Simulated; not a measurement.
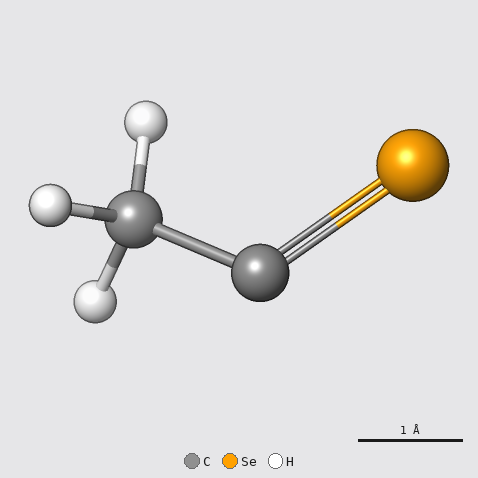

Figure made from data computed with an electronic-structure code.

Multiple sticks mark multiple bonds (one Kekulé form).

Charge −1, singlet.

> Which formula does it have?

C2H3Se(-), 6 atoms: 2 carbon, 3 hydrogen and 1 selenium.

> Write the SMILES.

C[C-]=[Se]

Cost: the PBE0-D4/def2-TZVPD relaxation behind this (6 atoms in its input) needed 61 s (wall time) on 2 threads of Intel Xeon Platinum 8259CL. The host was shared, so the time is rough. The program was a development build.
